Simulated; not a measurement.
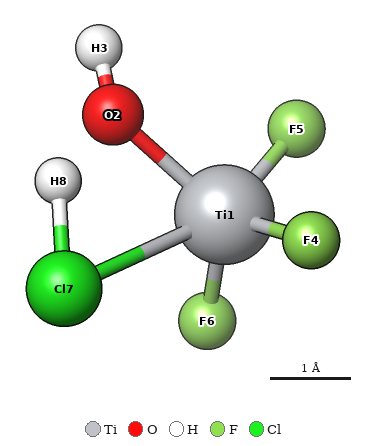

*The structure as given in the input (ball-and-stick view, seen at a tilt; atoms are numbered from 1 in the order of the input). Sticks mark near contacts.*

Bond lengths as drawn: Cl–H 1.47 Å, Cl–Ti 2.69 Å, F–Ti 1.72 to 1.73 Å, H–O 0.96 Å and O–Ti 1.90 Å.

# Run report: TiH2ClOF3, molecular dynamics (part 1 of 5)

System: TiH2ClOF3.
Method: RKS PBE0/def2-SVP.

It belongs to a series of runs on one base structure; here: dynamics from the highest image of the converged band. Figures and captions count atoms from 1; the log counts them from 0 in places.

Input file:
```yaml
crystal:
  periodic: [false, false, false]
  atoms:
    - { symbol: Ti, position_ang: [0.072228, -0.196368, 0.030313] }
    - { symbol: O, position_ang: [-0.07326, -0.228776, 1.927158] }
    - { symbol: H, position_ang: [-0.656778, 0.254092, 2.524831] }
    - { symbol: F, position_ang: [1.536322, 0.341172, -0.701751] }
    - { symbol: F, position_ang: [-0.941288, 1.195969, -0.107222] }
    - { symbol: F, position_ang: [-0.78819, -1.342964, -0.92577] }
    - { symbol: Cl, position_ang: [1.417777, -2.225582, 1.17246] }
    - { symbol: H, position_ang: [0.64479, -1.297145, 2.012681] }
basis:
  gaussian: { orbitals: def2-SVP }
hamiltonian:
  xc: pbe0
md:
  timestep: 0.5
  n_steps: 200
  ensemble: nve
  temperature: 100.0
  initial_velocities: maxwell_boltzmann
  seed: 6389
```

Launch command:
```bash
dft run input.yaml --threads 4 --pin off --max-ram 5120MiB --backend cpu --events-out ev --progress --plain --runs-dir out
```

The program's output:
```
Engine: dft, aarch64-unknown-linux-gnu
Functional definition: PBE0
  parameter a = 0.25
  parameter kappa = 0.804
  parameter beta = 0.06672455060314922
  exchange = (1 - a)*pbe_x(kappa = kappa, mu = beta*pi^2/3) + a*exact_x
  correlation = pbe_c(beta = beta)
1239 factors; integrals over basis functions are off by at most 3.1e-4 eV
mean field evaluation 1: about -45830.2938 eV, gradient 7.7e1 eV
mean field evaluation 2: about -45608.1994 eV, gradient 3.9e2 eV
mean field evaluation 4: about -45840.2709 eV, gradient 1.9e1 eV
mean field evaluation 8: about -45840.9512 eV, gradient 1.6e-1 eV
mean field evaluation 16: about -45841.0043 eV, gradient 1.3e-4 eV
mean field -45841.00429999 eV, -1684.6258358759 hartree, gradient 2.9e-5 eV, S^2 0.000000; 0 other end points of the search recorded, 0 dependent functions left out
the calculation of the forces begins
reference -45841.00438004 eV, -1684.6258388177 hartree; 38, 38 occupied and 77, 77 virtual orbitals, 1239 factors
md step     0: t =     0.00 fs  T =   100.0 K  F+E_penalty+E_count = -45841.00429999 eV  E_kin = 0.077556 eV  conserved = -45840.92674399 eV  (30 SCF iters)
these checks for a lower state are left out or cut short: starts, cluster_reference, orbital_swaps, neighbouring_geometries, increment
1239 factors; integrals over basis functions are off by at most 3.2e-4 eV
mean field -45841.00401383 eV, -1684.6258253597 hartree, gradient 2.2e-5 eV, S^2 0.000000; 0 other end points of the search recorded, 0 dependent functions left out
the calculation of the forces begins
reference -45841.00409387 eV, -1684.6258283010 hartree; 38, 38 occupied and 77, 77 virtual orbitals, 1239 factors
md step     1: t =     0.50 fs  T =    99.6 K  F+E_penalty+E_count = -45841.00401383 eV  E_kin = 0.077275 eV  conserved = -45840.92673909 eV  (35 SCF iters)
[... from here on the SCF iterations and repeated set-up lines of each step are left out, up to the last step ...]
md step     2: t =     1.00 fs  T =    98.6 K  F+E_penalty+E_count = -45841.00317704 eV  E_kin = 0.076444 eV  conserved = -45840.92673289 eV  (35 SCF iters)
md step     3: t =     1.50 fs  T =    96.9 K  F+E_penalty+E_count = -45841.00187399 eV  E_kin = 0.075148 eV  conserved = -45840.92672572 eV  (35 SCF iters)
md step     4: t =     2.00 fs  T =    94.7 K  F+E_penalty+E_count = -45841.00020132 eV  E_kin = 0.073482 eV  conserved = -45840.92671906 eV  (36 SCF iters)
md step     5: t =     2.50 fs  T =    92.2 K  F+E_penalty+E_count = -45840.99825572 eV  E_kin = 0.071543 eV  conserved = -45840.92671265 eV  (35 SCF iters)
md step     6: t =     3.00 fs  T =    89.5 K  F+E_penalty+E_count = -45840.99613169 eV  E_kin = 0.069425 eV  conserved = -45840.92670657 eV  (36 SCF iters)
md step     7: t =     3.50 fs  T =    86.7 K  F+E_penalty+E_count = -45840.99392215 eV  E_kin = 0.067222 eV  conserved = -45840.92670053 eV  (36 SCF iters)
md step     8: t =     4.00 fs  T =    83.8 K  F+E_penalty+E_count = -45840.99172298 eV  E_kin = 0.065029 eV  conserved = -45840.92669414 eV  (36 SCF iters)
md step     9: t =     4.50 fs  T =    81.2 K  F+E_penalty+E_count = -45840.98963654 eV  E_kin = 0.062949 eV  conserved = -45840.92668752 eV  (35 SCF iters)
md step    10: t =     5.00 fs  T =    78.8 K  F+E_penalty+E_count = -45840.98776997 eV  E_kin = 0.061089 eV  conserved = -45840.92668115 eV  (36 SCF iters)
md step    11: t =     5.50 fs  T =    76.8 K  F+E_penalty+E_count = -45840.98622796 eV  E_kin = 0.059552 eV  conserved = -45840.92667581 eV  (36 SCF iters)
md step    12: t =     6.00 fs  T =    75.3 K  F+E_penalty+E_count = -45840.98510172 eV  E_kin = 0.058429 eV  conserved = -45840.92667223 eV  (36 SCF iters)
md step    13: t =     6.50 fs  T =    74.5 K  F+E_penalty+E_count = -45840.98445816 eV  E_kin = 0.057787 eV  conserved = -45840.92667075 eV  (36 SCF iters)
md step    14: t =     7.00 fs  T =    74.3 K  F+E_penalty+E_count = -45840.98433350 eV  E_kin = 0.057662 eV  conserved = -45840.92667162 eV  (36 SCF iters)
md step    15: t =     7.50 fs  T =    74.9 K  F+E_penalty+E_count = -45840.98473176 eV  E_kin = 0.058057 eV  conserved = -45840.92667467 eV  (36 SCF iters)
md step    16: t =     8.00 fs  T =    76.0 K  F+E_penalty+E_count = -45840.98562864 eV  E_kin = 0.058949 eV  conserved = -45840.92667942 eV  (31 SCF iters)
md step    17: t =     8.50 fs  T =    77.7 K  F+E_penalty+E_count = -45840.98697822 eV  E_kin = 0.060292 eV  conserved = -45840.92668598 eV  (36 SCF iters)
md step    18: t =     9.00 fs  T =    80.0 K  F+E_penalty+E_count = -45840.98871740 eV  E_kin = 0.062023 eV  conserved = -45840.92669405 eV  (36 SCF iters)
md step    19: t =     9.50 fs  T =    82.6 K  F+E_penalty+E_count = -45840.99076993 eV  E_kin = 0.064067 eV  conserved = -45840.92670322 eV  (36 SCF iters)
md step    20: t =    10.00 fs  T =    85.5 K  F+E_penalty+E_count = -45840.99305162 eV  E_kin = 0.066338 eV  conserved = -45840.92671346 eV  (36 SCF iters)
md step    21: t =    10.50 fs  T =    88.7 K  F+E_penalty+E_count = -45840.99547896 eV  E_kin = 0.068756 eV  conserved = -45840.92672268 eV  (36 SCF iters)
md step    22: t =    11.00 fs  T =    91.9 K  F+E_penalty+E_count = -45840.99799371 eV  E_kin = 0.071265 eV  conserved = -45840.92672852 eV  (36 SCF iters)
md step    23: t =    11.50 fs  T =    95.2 K  F+E_penalty+E_count = -45841.00059787 eV  E_kin = 0.073870 eV  conserved = -45840.92672792 eV  (36 SCF iters)
md step    24: t =    12.00 fs  T =    98.9 K  F+E_penalty+E_count = -45841.00339483 eV  E_kin = 0.076676 eV  conserved = -45840.92671862 eV  (36 SCF iters)
md step    25: t =    12.50 fs  T =   103.0 K  F+E_penalty+E_count = -45841.00661619 eV  E_kin = 0.079915 eV  conserved = -45840.92670089 eV  (36 SCF iters)
md step    26: t =    13.00 fs  T =   108.2 K  F+E_penalty+E_count = -45841.01060872 eV  E_kin = 0.083930 eV  conserved = -45840.92667903 eV  (36 SCF iters)
md step    27: t =    13.50 fs  T =   114.9 K  F+E_penalty+E_count = -45841.01576182 eV  E_kin = 0.089101 eV  conserved = -45840.92666121 eV  (36 SCF iters)
md step    28: t =    14.00 fs  T =   123.4 K  F+E_penalty+E_count = -45841.02237895 eV  E_kin = 0.095722 eV  conserved = -45840.92665728 eV  (29 SCF iters)
md step    29: t =    14.50 fs  T =   133.9 K  F+E_penalty+E_count = -45841.03053003 eV  E_kin = 0.103856 eV  conserved = -45840.92667436 eV  (29 SCF iters)
md step    30: t =    15.00 fs  T =   146.0 K  F+E_penalty+E_count = -45841.03994807 eV  E_kin = 0.113235 eV  conserved = -45840.92671270 eV  (29 SCF iters)
md step    31: t =    15.50 fs  T =   158.9 K  F+E_penalty+E_count = -45841.05003086 eV  E_kin = 0.123266 eV  conserved = -45840.92676493 eV  (29 SCF iters)
md step    32: t =    16.00 fs  T =   171.7 K  F+E_penalty+E_count = -45841.05996430 eV  E_kin = 0.133147 eV  conserved = -45840.92681722 eV  (29 SCF iters)
md step    33: t =    16.50 fs  T =   183.2 K  F+E_penalty+E_count = -45841.06893440 eV  E_kin = 0.142079 eV  conserved = -45840.92685535 eV  (29 SCF iters)
md step    34: t =    17.00 fs  T =   192.7 K  F+E_penalty+E_count = -45841.07634755 eV  E_kin = 0.149478 eV  conserved = -45840.92686959 eV  (29 SCF iters)
md step    35: t =    17.50 fs  T =   200.0 K  F+E_penalty+E_count = -45841.08198312 eV  E_kin = 0.155126 eV  conserved = -45840.92685723 eV  (31 SCF iters)
md step    36: t =    18.00 fs  T =   205.3 K  F+E_penalty+E_count = -45841.08603599 eV  E_kin = 0.159213 eV  conserved = -45840.92682254 eV  (29 SCF iters)
md step    37: t =    18.50 fs  T =   209.2 K  F+E_penalty+E_count = -45841.08905078 eV  E_kin = 0.162276 eV  conserved = -45840.92677493 eV  (29 SCF iters)
md step    38: t =    19.00 fs  T =   212.8 K  F+E_penalty+E_count = -45841.09177902 eV  E_kin = 0.165054 eV  conserved = -45840.92672535 eV  (29 SCF iters)
md step    39: t =    19.50 fs  T =   217.0 K  F+E_penalty+E_count = -45841.09500430 eV  E_kin = 0.168320 eV  conserved = -45840.92668436 eV  (29 SCF iters)
md step    40: t =    20.00 fs  T =   222.7 K  F+E_penalty+E_count = -45841.09937051 eV  E_kin = 0.172709 eV  conserved = -45840.92666148 eV  (29 SCF iters)
md step    41: t =    20.50 fs  T =   230.2 K  F+E_penalty+E_count = -45841.10523535 eV  E_kin = 0.178572 eV  conserved = -45840.92666321 eV  (29 SCF iters)
md step    42: t =    21.00 fs  T =   239.7 K  F+E_penalty+E_count = -45841.11256946 eV  E_kin = 0.185877 eV  conserved = -45840.92669248 eV  (29 SCF iters)
md step    43: t =    21.50 fs  T =   250.4 K  F+E_penalty+E_count = -45841.12091596 eV  E_kin = 0.194169 eV  conserved = -45840.92674720 eV  (29 SCF iters)
md step    44: t =    22.00 fs  T =   261.2 K  F+E_penalty+E_count = -45841.12943336 eV  E_kin = 0.202615 eV  conserved = -45840.92681832 eV  (36 SCF iters)
md step    45: t =    22.50 fs  T =   271.0 K  F+E_penalty+E_count = -45841.13704709 eV  E_kin = 0.210158 eV  conserved = -45840.92688904 eV  (36 SCF iters)
md step    46: t =    23.00 fs  T =   278.2 K  F+E_penalty+E_count = -45841.14271927 eV  E_kin = 0.215783 eV  conserved = -45840.92693638 eV  (36 SCF iters)
md step    47: t =    23.50 fs  T =   282.2 K  F+E_penalty+E_count = -45841.14580295 eV  E_kin = 0.218865 eV  conserved = -45840.92693796 eV  (36 SCF iters)
md step    48: t =    24.00 fs  T =   283.0 K  F+E_penalty+E_count = -45841.14637323 eV  E_kin = 0.219490 eV  conserved = -45840.92688331 eV  (36 SCF iters)
md step    49: t =    24.50 fs  T =   281.8 K  F+E_penalty+E_count = -45841.14536024 eV  E_kin = 0.218574 eV  conserved = -45840.92678608 eV  (36 SCF iters)
md step    50: t =    25.00 fs  T =   280.6 K  F+E_penalty+E_count = -45841.14431952 eV  E_kin = 0.217635 eV  conserved = -45840.92668464 eV  (29 SCF iters)
md step    51: t =    25.50 fs  T =   281.4 K  F+E_penalty+E_count = -45841.14483589 eV  E_kin = 0.218209 eV  conserved = -45840.92662669 eV  (29 SCF iters)
md step    52: t =    26.00 fs  T =   285.2 K  F+E_penalty+E_count = -45841.14780520 eV  E_kin = 0.221164 eV  conserved = -45840.92664089 eV  (29 SCF iters)
md step    53: t =    26.50 fs  T =   291.8 K  F+E_penalty+E_count = -45841.15300217 eV  E_kin = 0.226283 eV  conserved = -45840.92671939 eV  (29 SCF iters)
md step    54: t =    27.00 fs  T =   299.6 K  F+E_penalty+E_count = -45841.15920646 eV  E_kin = 0.232385 eV  conserved = -45840.92682180 eV  (36 SCF iters)
md step    55: t =    27.50 fs  T =   306.8 K  F+E_penalty+E_count = -45841.16481588 eV  E_kin = 0.237916 eV  conserved = -45840.92690017 eV  (32 SCF iters)
md step    56: t =    28.00 fs  T =   311.6 K  F+E_penalty+E_count = -45841.16858086 eV  E_kin = 0.241657 eV  conserved = -45840.92692380 eV  (36 SCF iters)
md step    57: t =    28.50 fs  T =   313.6 K  F+E_penalty+E_count = -45841.17008996 eV  E_kin = 0.243201 eV  conserved = -45840.92688862 eV  (36 SCF iters)
md step    58: t =    29.00 fs  T =   313.4 K  F+E_penalty+E_count = -45841.16985525 eV  E_kin = 0.243044 eV  conserved = -45840.92681110 eV  (36 SCF iters)
md step    59: t =    29.50 fs  T =   312.5 K  F+E_penalty+E_count = -45841.16907264 eV  E_kin = 0.242356 eV  conserved = -45840.92671645 eV  (29 SCF iters)
md step    60: t =    30.00 fs  T =   312.8 K  F+E_penalty+E_count = -45841.16922802 eV  E_kin = 0.242598 eV  conserved = -45840.92662983 eV  (29 SCF iters)
md step    61: t =    30.50 fs  T =   316.1 K  F+E_penalty+E_count = -45841.17169248 eV  E_kin = 0.245121 eV  conserved = -45840.92657176 eV  (29 SCF iters)
md step    62: t =    31.00 fs  T =   323.4 K  F+E_penalty+E_count = -45841.17738748 eV  E_kin = 0.250831 eV  conserved = -45840.92655634 eV  (29 SCF iters)
md step    63: t =    31.50 fs  T =   335.2 K  F+E_penalty+E_count = -45841.18655507 eV  E_kin = 0.259965 eV  conserved = -45840.92659035 eV  (29 SCF iters)
md step    64: t =    32.00 fs  T =   350.7 K  F+E_penalty+E_count = -45841.19865826 eV  E_kin = 0.271988 eV  conserved = -45840.92667011 eV  (29 SCF iters)
md step    65: t =    32.50 fs  T =   368.3 K  F+E_penalty+E_count = -45841.21245372 eV  E_kin = 0.285675 eV  conserved = -45840.92677838 eV  (36 SCF iters)
md step    66: t =    33.00 fs  T =   386.0 K  F+E_penalty+E_count = -45841.22628399 eV  E_kin = 0.299401 eV  conserved = -45840.92688257 eV  (36 SCF iters)
md step    67: t =    33.50 fs  T =   401.9 K  F+E_penalty+E_count = -45841.23860156 eV  E_kin = 0.311662 eV  conserved = -45840.92693943 eV  (37 SCF iters)
md step    68: t =    34.00 fs  T =   414.8 K  F+E_penalty+E_count = -45841.24862664 eV  E_kin = 0.321713 eV  conserved = -45840.92691357 eV  (37 SCF iters)
md step    69: t =    34.50 fs  T =   425.6 K  F+E_penalty+E_count = -45841.25685976 eV  E_kin = 0.330056 eV  conserved = -45840.92680342 eV  (36 SCF iters)
md step    70: t =    35.00 fs  T =   436.3 K  F+E_penalty+E_count = -45841.26506054 eV  E_kin = 0.338402 eV  conserved = -45840.92665880 eV  (36 SCF iters)
md step    71: t =    35.50 fs  T =   449.9 K  F+E_penalty+E_count = -45841.27545888 eV  E_kin = 0.348894 eV  conserved = -45840.92656483 eV  (36 SCF iters)
md step    72: t =    36.00 fs  T =   467.9 K  F+E_penalty+E_count = -45841.28946977 eV  E_kin = 0.362880 eV  conserved = -45840.92658980 eV  (29 SCF iters)
md step    73: t =    36.50 fs  T =   489.9 K  F+E_penalty+E_count = -45841.30670526 eV  E_kin = 0.379965 eV  conserved = -45840.92673995 eV  (29 SCF iters)
md step    74: t =    37.00 fs  T =   513.3 K  F+E_penalty+E_count = -45841.32498395 eV  E_kin = 0.398058 eV  conserved = -45840.92692586 eV  (36 SCF iters)
md step    75: t =    37.50 fs  T =   534.3 K  F+E_penalty+E_count = -45841.34147642 eV  E_kin = 0.414414 eV  conserved = -45840.92706275 eV  (32 SCF iters)
md step    76: t =    38.00 fs  T =   550.6 K  F+E_penalty+E_count = -45841.35408251 eV  E_kin = 0.426989 eV  conserved = -45840.92709349 eV  (36 SCF iters)
md step    77: t =    38.50 fs  T =   561.3 K  F+E_penalty+E_count = -45841.36232565 eV  E_kin = 0.435307 eV  conserved = -45840.92701850 eV  (36 SCF iters)
md step    78: t =    39.00 fs  T =   568.0 K  F+E_penalty+E_count = -45841.36737404 eV  E_kin = 0.440493 eV  conserved = -45840.92688075 eV  (36 SCF iters)
md step    79: t =    39.50 fs  T =   573.3 K  F+E_penalty+E_count = -45841.37139315 eV  E_kin = 0.444656 eV  conserved = -45840.92673719 eV  (36 SCF iters)
md step    80: t =    40.00 fs  T =   580.2 K  F+E_penalty+E_count = -45841.37664215 eV  E_kin = 0.450001 eV  conserved = -45840.92664073 eV  (29 SCF iters)
md step    81: t =    40.50 fs  T =   590.6 K  F+E_penalty+E_count = -45841.38464506 eV  E_kin = 0.458020 eV  conserved = -45840.92662457 eV  (29 SCF iters)
md step    82: t =    41.00 fs  T =   604.7 K  F+E_penalty+E_count = -45841.39565577 eV  E_kin = 0.468958 eV  conserved = -45840.92669752 eV  (30 SCF iters)
md step    83: t =    41.50 fs  T =   621.1 K  F+E_penalty+E_count = -45841.40852857 eV  E_kin = 0.481690 eV  conserved = -45840.92683859 eV  (37 SCF iters)
md step    84: t =    42.00 fs  T =   637.1 K  F+E_penalty+E_count = -45841.42107349 eV  E_kin = 0.494078 eV  conserved = -45840.92699556 eV  (37 SCF iters)
md step    85: t =    42.50 fs  T =   649.6 K  F+E_penalty+E_count = -45841.43090012 eV  E_kin = 0.503805 eV  conserved = -45840.92709475 eV  (37 SCF iters)
md step    86: t =    43.00 fs  T =   656.9 K  F+E_penalty+E_count = -45841.43656893 eV  E_kin = 0.509499 eV  conserved = -45840.92707027 eV  (37 SCF iters)
md step    87: t =    43.50 fs  T =   659.7 K  F+E_penalty+E_count = -45841.43857477 eV  E_kin = 0.511665 eV  conserved = -45840.92690932 eV  (37 SCF iters)
md step    88: t =    44.00 fs  T =   661.2 K  F+E_penalty+E_count = -45841.43948023 eV  E_kin = 0.512796 eV  conserved = -45840.92668413 eV  (37 SCF iters)
md step    89: t =    44.50 fs  T =   665.6 K  F+E_penalty+E_count = -45841.44277043 eV  E_kin = 0.516245 eV  conserved = -45840.92652592 eV  (29 SCF iters)
md step    90: t =    45.00 fs  T =   676.1 K  F+E_penalty+E_count = -45841.45086661 eV  E_kin = 0.524330 eV  conserved = -45840.92653675 eV  (29 SCF iters)
md step    91: t =    45.50 fs  T =   692.3 K  F+E_penalty+E_count = -45841.46360689 eV  E_kin = 0.536898 eV  conserved = -45840.92670907 eV  (29 SCF iters)
md step    92: t =    46.00 fs  T =   711.0 K  F+E_penalty+E_count = -45841.47836232 eV  E_kin = 0.551422 eV  conserved = -45840.92694049 eV  (37 SCF iters)
md step    93: t =    46.50 fs  T =   727.9 K  F+E_penalty+E_count = -45841.49164034 eV  E_kin = 0.564548 eV  conserved = -45840.92709213 eV  (37 SCF iters)
md step    94: t =    47.00 fs  T =   740.0 K  F+E_penalty+E_count = -45841.50103486 eV  E_kin = 0.573927 eV  conserved = -45840.92710793 eV  (33 SCF iters)
md step    95: t =    47.50 fs  T =   746.8 K  F+E_penalty+E_count = -45841.50620125 eV  E_kin = 0.579195 eV  conserved = -45840.92700593 eV  (37 SCF iters)
md step    96: t =    48.00 fs  T =   750.2 K  F+E_penalty+E_count = -45841.50865394 eV  E_kin = 0.581804 eV  conserved = -45840.92684983 eV  (37 SCF iters)
md step    97: t =    48.50 fs  T =   753.1 K  F+E_penalty+E_count = -45841.51080021 eV  E_kin = 0.584089 eV  conserved = -45840.92671093 eV  (37 SCF iters)
md step    98: t =    49.00 fs  T =   758.4 K  F+E_penalty+E_count = -45841.51480916 eV  E_kin = 0.588172 eV  conserved = -45840.92663693 eV  (29 SCF iters)
md step    99: t =    49.50 fs  T =   767.3 K  F+E_penalty+E_count = -45841.52176763 eV  E_kin = 0.595102 eV  conserved = -45840.92666586 eV  (29 SCF iters)
md step   100: t =    50.00 fs  T =   779.4 K  F+E_penalty+E_count = -45841.53122684 eV  E_kin = 0.604442 eV  conserved = -45840.92678501 eV  (37 SCF iters)
md step   101: t =    50.50 fs  T =   792.2 K  F+E_penalty+E_count = -45841.54134124 eV  E_kin = 0.614388 eV  conserved = -45840.92695359 eV  (37 SCF iters)
md step   102: t =    51.00 fs  T =   802.5 K  F+E_penalty+E_count = -45841.54952293 eV  E_kin = 0.622420 eV  conserved = -45840.92710307 eV  (37 SCF iters)
md step   103: t =    51.50 fs  T =   807.6 K  F+E_penalty+E_count = -45841.55353569 eV  E_kin = 0.626380 eV  conserved = -45840.92715592 eV  (37 SCF iters)
md step   104: t =    52.00 fs  T =   806.7 K  F+E_penalty+E_count = -45841.55267822 eV  E_kin = 0.625611 eV  conserved = -45840.92706765 eV  (37 SCF iters)
md step   105: t =    52.50 fs  T =   801.4 K  F+E_penalty+E_count = -45841.54842275 eV  E_kin = 0.621555 eV  conserved = -45840.92686803 eV  (37 SCF iters)
md step   106: t =    53.00 fs  T =   795.9 K  F+E_penalty+E_count = -45841.54389784 eV  E_kin = 0.617231 eV  conserved = -45840.92666687 eV  (37 SCF iters)
md step   107: t =    53.50 fs  T =   793.8 K  F+E_penalty+E_count = -45841.54220369 eV  E_kin = 0.615615 eV  conserved = -45840.92658916 eV  (29 SCF iters)
md step   108: t =    54.00 fs  T =   796.7 K  F+E_penalty+E_count = -45841.54453840 eV  E_kin = 0.617856 eV  conserved = -45840.92668214 eV  (29 SCF iters)
md step   109: t =    54.50 fs  T =   802.8 K  F+E_penalty+E_count = -45841.54949616 eV  E_kin = 0.622617 eV  conserved = -45840.92687940 eV  (37 SCF iters)
md step   110: t =    55.00 fs  T =   808.4 K  F+E_penalty+E_count = -45841.55405102 eV  E_kin = 0.626992 eV  conserved = -45840.92705854 eV  (36 SCF iters)
md step   111: t =    55.50 fs  T =   810.1 K  F+E_penalty+E_count = -45841.55539927 eV  E_kin = 0.628269 eV  conserved = -45840.92713042 eV  (37 SCF iters)
md step   112: t =    56.00 fs  T =   806.2 K  F+E_penalty+E_count = -45841.55235580 eV  E_kin = 0.625276 eV  conserved = -45840.92707935 eV  (37 SCF iters)
md step   113: t =    56.50 fs  T =   797.7 K  F+E_penalty+E_count = -45841.54564167 eV  E_kin = 0.618695 eV  conserved = -45840.92694683 eV  (33 SCF iters)
```

Timing: the PBE0/def2-SVP dynamics run behind this (8 atoms in its input) took 8.6 min (wall time) on 4 threads of Arm Neoverse V1, with a peak memory of 0.31 GiB. The host was shared, so the time is rough. The program was a development build.
